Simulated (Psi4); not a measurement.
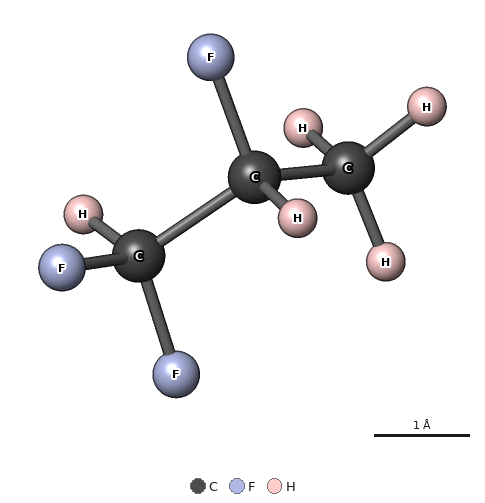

The structure as given in the input (ball-and-stick view, seen at a tilt). Bond lengths as drawn: C–C 1.50 to 1.52 Å, C–F 1.35 to 1.38 Å and C–H 1.09 to 1.10 Å.

Single-point calculation, with input and output: C3H5F3

System: C3H5F3.
Method: B3LYP/aug-cc-pVDZ, RKS (Psi4 1.11).

The geometry comes from this level: PBE0-D4/def2-TZVP.

Input (run.py):
```python
import psi4

psi4.set_memory('1600 MB')
psi4.set_num_threads(1)
psi4.set_output_file('output.dat', False)

mol = psi4.geometry("""
0 1
C      0.178400    -0.886500     0.940600
C      0.545100     0.171400    -0.064600
F      1.407700    -0.360300    -1.005800
C     -0.653700     0.700500    -0.826300
F     -0.276800     1.702500    -1.650000
F     -1.553500     1.208100     0.053200
H      1.081900    -1.265000     1.419700
H     -0.332200    -1.720900     0.454500
H     -0.476800    -0.471100     1.707100
H      1.049600     1.022300     0.406100
H     -1.144400    -0.073800    -1.426300
symmetry c1
""")

psi4.set_options(dict(basis='aug-cc-pVDZ', scf_type='df', scf_initial_accelerator='ediis'))

e_tot, wfn = psi4.energy("b3lyp", return_wfn=True)
print('E =', round(e_tot, 9))
```

Run as:
```bash
python run.py
```

Log:
```
Psi4 1.11 release

   => Loading Basis Set <=

    Name: AUG-CC-PVDZ
    Role: ORBITAL
    Keyword: BASIS

         ---------------------------------------------------------
                                   SCF
                              RKS Reference
                        1 Threads,   1525 MiB Core
         ---------------------------------------------------------

  ==> Geometry <==

    Molecular point group: c1
    Full point group: C1

    Geometry (in Angstrom), charge = 0, multiplicity = 1:

       Center              X                  Y                   Z               Mass
    ------------   -----------------  -----------------  -----------------  -----------------
         C            0.249922202537    -1.353155877823     1.412554071467    12.000000000000
         C            0.616622202537    -0.295255877823     0.407354071467    12.000000000000
         F            1.479222202537    -0.826955877823    -0.533845928533    18.998403162730
         C           -0.582177797463     0.233844122177    -0.354345928533    12.000000000000
         F           -0.205277797463     1.235844122177    -1.178045928533    18.998403162730
         F           -1.481977797463     0.741444122177     0.525154071467    18.998403162730
         H            1.153422202537    -1.731655877823     1.891654071467     1.007825032230
         H           -0.260677797463    -2.187555877823     0.926454071467     1.007825032230
         H           -0.405277797463    -0.937755877823     2.179054071467     1.007825032230
         H            1.121122202537     0.555644122177     0.878054071467     1.007825032230
         H           -1.072877797463    -0.540455877823    -0.954345928533     1.007825032230

  Running in c1 symmetry.

  Rotational constants: A =      0.16241  B =      0.10334  C =      0.06749 [cm^-1]
  Rotational constants: A =   4868.83914  B =   3097.93865  C =   2023.32192 [MHz]
  Nuclear repulsion =  265.205358299953957

  Charge       = 0
  Multiplicity = 1
  Electrons    = 50
  Nalpha       = 25
  Nbeta        = 25

  ==> Algorithm <==

  SCF Algorithm Type is DF.
  DIIS enabled.
  MOM disabled.
  Fractional occupation disabled.
  Guess Type is SAD.
  Energy threshold   = 1.00e-06
  Density threshold  = 1.00e-06
  Integral threshold = 1.00e-12

  ==> Primary Basis <==

  Basis Set: AUG-CC-PVDZ
    Blend: AUG-CC-PVDZ
    Number of shells: 79
    Number of basis functions: 183
    Number of Cartesian functions: 195
    Spherical Harmonics?: true
    Max angular momentum: 2

  ==> DFT Potential <==

   => LibXC <=

    Version 7.1.2

   => Composite Functional: B3LYP <=

    B3LYP Hyb-GGA Exchange-Correlation Functional

    Deriv               =              1
    GGA                 =           TRUE
    Meta                =          FALSE

    Exchange Hybrid     =           TRUE
    MP2 Hybrid          =          FALSE

   => Exchange Functionals <=

    0.0800   Slater exchange
    0.7200         Becke 88

   => Exact (HF) Exchange <=

    0.2000               HF

   => Correlation Functionals <=

    0.1900   Vosko, Wilk & Nusair (VWN5_RPA)
    0.8100   Lee, Yang & Parr

   => LibXC Density Thresholds  <==

    XC_HYB_GGA_XC_B3LYP:  1.00E-15

   => Molecular Quadrature <=

    Radial Scheme          =       TREUTLER
    Pruning Scheme         =           NONE
    Nuclear Scheme         =       TREUTLER

    Blocking Scheme        =         OCTREE
    BS radius alpha        =              1
    Pruning alpha          =              1
    Radial Points          =             75
    Spherical Points       =            302
    Total Points           =         236722
    Total Blocks           =           1816
    Max Points             =            256
    Max Functions          =            183
    Weights Tolerance      =       1.00E-15

   => Loading Basis Set <=

    Name: (AUG-CC-PVDZ AUX)
    Role: JKFIT
    Keyword: DF_BASIS_SCF

  ==> Integral Setup <==

  DFHelper Memory: AOs need 0.176 GiB; user supplied 0.176 GiB.
  SCF_SUBTYPE=INCORE selected. In-core MEM_DF algorithm will be used.
  Using in-core AOs.

  ==> MemDFJK: Density-Fitted J/K Matrices <==

    J tasked:                   Yes
    K tasked:                   Yes
    wK tasked:                   No
    Memory [MiB]:               180
    Algorithm:                 Core
    Schwarz Cutoff:           1E-12
    Mask sparsity (%):       0.6868
    Fitting Condition:        1E-10

   => Auxiliary Basis Set <=

  Basis Set: (AUG-CC-PVDZ AUX)
    Blend: AUG-CC-PVDZ-JKFIT
    Number of shells: 228
    Number of basis functions: 676
    Number of Cartesian functions: 781
    Spherical Harmonics?: true
    Max angular momentum: 3

  Cached 50.0% of DFT collocation blocks in 0.554 [GiB].

  Minimum eigenvalue in the overlap matrix is 6.0816139028E-05.
  Reciprocal condition number of the overlap matrix is 4.6635655653E-06.
    Using symmetric orthogonalization.

  ==> Pre-Iterations <==

  SCF Guess: Superposition of Atomic Densities via on-the-fly atomic UHF (no occupation information).

   -------------------------
    Irrep   Nso     Nmo
   -------------------------
     A        183     183
   -------------------------
    Total     183     183
   -------------------------

  ==> Iterations <==

                           Total Energy        Delta E     RMS |[F,P]|

   @DF-RKS iter SAD:  -416.40015499802780   -4.16400e+02   0.00000e+00
   @DF-RKS iter   1:  -416.59607025040521   -1.95915e-01   4.37363e-03 EDIIS/DIIS
   @DF-RKS iter   2:  -416.50824491030392    8.78253e-02   4.74004e-03 EDIIS/DIIS
   @DF-RKS iter   3:  -416.90962814283847   -4.01383e-01   3.57404e-04 EDIIS/DIIS
   @DF-RKS iter   4:  -416.91078915844508   -1.16102e-03   2.45745e-04 EDIIS/DIIS
   @DF-RKS iter   5:  -416.91144611542285   -6.56957e-04   5.50715e-05 DIIS
   @DF-RKS iter   6:  -416.91147641856691   -3.03031e-05   1.65382e-05 DIIS
   @DF-RKS iter   7:  -416.91148007855463   -3.65999e-06   2.42231e-06 DIIS
   @DF-RKS iter   8:  -416.91148013836158   -5.98070e-08   1.34826e-06 DIIS
   @DF-RKS iter   9:  -416.91148015800098   -1.96394e-08   2.37240e-07 DIIS
  Energy and wave function converged.

  ==> Post-Iterations <==

   Electrons on quadrature grid:
      Ntotal   =   50.0000210796 ; deviation = 2.108e-05

    Orbital Energies [Eh]
    ---------------------

    Doubly Occupied:

       1A    -24.735963     2A    -24.730934     3A    -24.714288
       4A    -10.359643     5A    -10.288435     6A    -10.203316
       7A     -1.280971     8A     -1.225553     9A     -1.218618
      10A     -0.816152    11A     -0.723285    12A     -0.647012
      13A     -0.581621    14A     -0.569712    15A     -0.555000
      16A     -0.514214    17A     -0.482262    18A     -0.451504
      19A     -0.443370    20A     -0.429085    21A     -0.420848
      22A     -0.410158    23A     -0.399223    24A     -0.364918
      25A     -0.341498

    Virtual:

      26A     -0.009997    27A      0.001849    28A      0.012735
      29A      0.017971    30A      0.035990    31A      0.040278
      32A      0.050605    33A      0.062284    34A      0.073099
      35A      0.090304    36A      0.095586    37A      0.099103
      38A      0.100356    39A      0.108568    40A      0.115179
      41A      0.118728    42A      0.132833    43A      0.141139
      44A      0.144029    45A      0.155537    46A      0.176337
      47A      0.194735    48A      0.197185    49A      0.202677
      50A      0.220118    51A      0.229660    52A      0.244704
      53A      0.254220    54A      0.265835    55A      0.273183
      56A      0.283233    57A      0.288106    58A      0.292864
      59A      0.309040    60A      0.310272    61A      0.314862
      62A      0.326019    63A      0.340902    64A      0.345210
      65A      0.348236    66A      0.371982    67A      0.383727
      68A      0.387503    69A      0.395756    70A      0.416865
      71A      0.430336    72A      0.432269    73A      0.452713
      74A      0.464046    75A      0.465443    76A      0.493773
      77A      0.504778    78A      0.516218    79A      0.532416
      80A      0.548463    81A      0.569796    82A      0.574260
      83A      0.598461    84A      0.621162    85A      0.632594
      86A      0.634585    87A      0.655413    88A      0.667254
      89A      0.678293    90A      0.697367    91A      0.711107
      92A      0.728570    93A      0.766920    94A      0.774163
      95A      0.790712    96A      0.848996    97A      0.884969
      98A      0.921154    99A      0.923645   100A      0.976001
     101A      0.998849   102A      1.020080   103A      1.050301
     104A      1.112710   105A      1.130255   106A      1.175251
     107A      1.186917   108A      1.204135   109A      1.240567
     110A      1.241419   111A      1.276377   112A      1.292669
     113A      1.311073   114A      1.338065   115A      1.356739
     116A      1.373454   117A      1.406525   118A      1.439117
     119A      1.464346   120A      1.467495   121A      1.511159
     122A      1.515994   123A      1.531245   124A      1.557919
     125A      1.570437   126A      1.611286   127A      1.621699
     128A      1.650350   129A      1.671049   130A      1.686996
     131A      1.700701   132A      1.732579   133A      1.761622
     134A      1.773463   135A      1.784693   136A      1.813248
     137A      1.845108   138A      1.874776   139A      1.881694
     140A      1.904593   141A      1.956291   142A      1.967076
     143A      1.988636   144A      2.037556   145A      2.044698
     146A      2.079435   147A      2.106155   148A      2.150863
     149A      2.234714   150A      2.257879   151A      2.267089
     152A      2.308954   153A      2.357601   154A      2.383381
     155A      2.395341   156A      2.454759   157A      2.504448
     158A      2.521652   159A      2.526953   160A      2.569759
     161A      2.680038   162A      2.733445   163A      2.746388
     164A      2.816782   165A      2.824670   166A      3.284268
     167A      3.345276   168A      3.450567   169A      4.510238
     170A      4.517945   171A      4.532306   172A      4.562551
     173A      4.567313   174A      4.604265   175A      4.621935
     176A      4.633524   177A      4.643511   178A      4.661267
     179A      4.662750   180A      4.694887   181A      4.713270
     182A      4.735669   183A      4.807242

    Final Occupation by Irrep:
              A
    DOCC [    25 ]
    NA   [    25 ]
    NB   [    25 ]

  @DF-RKS Final Energy:  -416.91148015800098

   => Energetics <=

    Nuclear Repulsion Energy =            265.2053582999539572
    One-Electron Energy =               -1101.6678625870131327
    Two-Electron Energy =                 459.6137310128116269
    DFT Exchange-Correlation Energy =     -40.0627068837534708
    Empirical Dispersion Energy =           0.0000000000000000
    VV10 Nonlocal Energy =                  0.0000000000000000
    Total Energy =                       -416.9114801580009839

Computation Completed

Properties will be evaluated at   0.000000,   0.000000,   0.000000 [a0]

Properties computed using the SCF density matrix

 Multipole Moments:

 ------------------------------------------------------------------------------------
     Multipole            Electronic (a.u.)      Nuclear  (a.u.)        Total (a.u.)
 ------------------------------------------------------------------------------------

 L = 1.  Multiply by 2.5417464519 to convert [e a0] to [Debye]
 Dipole X            :         -0.8333416            0.6984619           -0.1348796
 Dipole Y            :          5.0818340           -5.6241914           -0.5423574
 Dipole Z            :         -5.1374214            5.7326799            0.5952585
 Magnitude           :                                                    0.8165027

 ------------------------------------------------------------------------------------

	total time  =         31 seconds =       0.52 minutes
```

Standard output:
```
E = -416.911480158
```

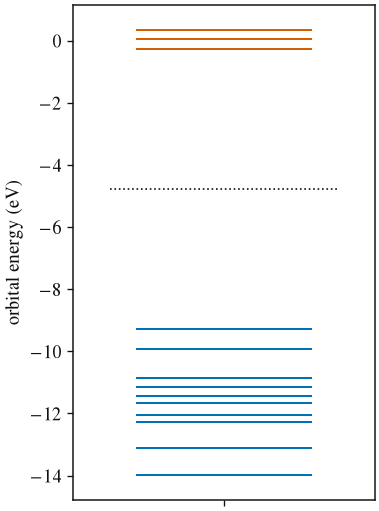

Orbital energies near the frontier; the dotted line parts filled from empty levels, and levels within 0.02 eV of each other stand side by side. Highest filled −9.29 eV, lowest empty −0.27 eV, 9.02 eV apart.

Key numbers:

```csv
quantity,value
outcome,converged
total energy,−416.911480 hartree
basis functions,183
HOMO,−9.29 eV
LUMO,−0.27 eV
dipole moment,2.08 D
hardware,"1 thread of Intel Xeon @ 2.50GHz (Skylake/Cascade Lake), 64 GiB of memory available, shared host"
wall time,33 s
peak memory,0.97 GiB
```
